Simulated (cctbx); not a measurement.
# What bonding does to the structure factors of SrCoO₃

SrCoO₃ in the cubic space group Pm3̄m; a = 3.838 Å. Static structure factors of the conventional cell, from a PBE density from GPAW (a 550 eV cutoff and 5 × 5 × 5 k-points), are set against those of free spherical atoms at the same places. The cell and the atoms were relaxed with PBE first. The run is spin-polarised and started ferromagnetic.

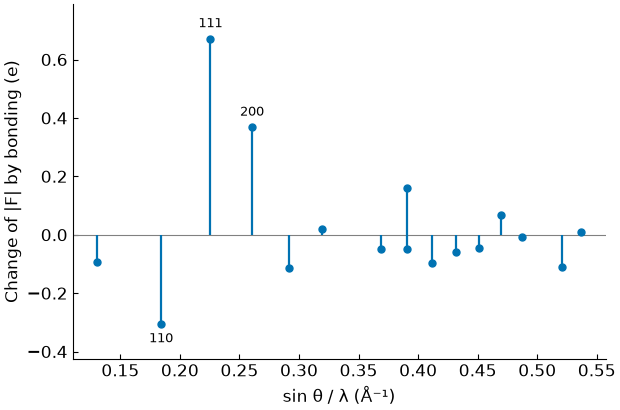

Among the reflections shown the largest change is on 111: |F| goes from 24.28 to 24.95 e, a change of +2.8 %. Past 0.37 Å⁻¹ no reflection shown changes by more than 0.16 e. The outer electrons, which bonding moves, are spread out in space, so they scatter to low angles; the compact cores rule the rest.

```
reflection  d (Å)  free atoms (e)  crystal (e)  change (e)
       100  3.838            2.69         2.60      −0.092
       110  2.714           46.41        46.10      −0.307
       111  2.216           24.28        24.95       0.672
       200  1.919           60.21        60.58       0.369
       210  1.716            4.13         4.02      −0.115
       211  1.567           38.34        38.36       0.020
       220  1.357           48.93        48.88      −0.048
       221  1.279            4.79         4.74      −0.050
```

Unless a measurement is named, the values are calculated.

Wall times in the study that this comes from, which may hold more runs than are used here (SrCoO3), on shared hosts:

| program | run | level | atoms | k-mesh | cutoff | hardware | wall time |
| --- | --- | --- | --- | --- | --- | --- | --- |
| GPAW | SCF and density | PBE, spin-polarised | 5 | 5×5×5 | 550 eV | 4 MPI ranks of Arm Neoverse V1 | 12 s |
| cctbx | structure factors | – | – | – | – | 1 thread of Arm Neoverse V1 | 0.32 s |

Each time is that of one step. Some steps read the files of earlier runs, which need not all be listed here.
